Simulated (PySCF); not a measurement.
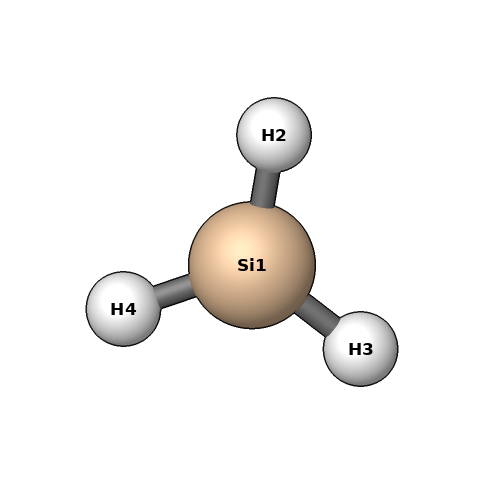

The questions are on isotropic NMR shieldings of the H atoms. The species has charge −1 and is a spin singlet. Geometry: a frame of a GFN2-xTB molecular-dynamics simulation, not a minimum. Properties computed with GIAO PBE0/pcSseg-1 NMR shielding, non-relativistic, gas phase (PySCF 2.14.0).

Give the isotropic NMR shieldings of the H atoms atom by atom.

```csv
atom,σ (ppm)
H2,38.50
H3,37.47
H4,38.11
```

The PBE0/pcSseg-1 NMR shielding run behind this (4 atoms in its input) took 0.42 s of wall time on one thread of Arm Neoverse V2, with a peak memory of 0.26 GiB. The host was shared with other jobs, which can slow a run.
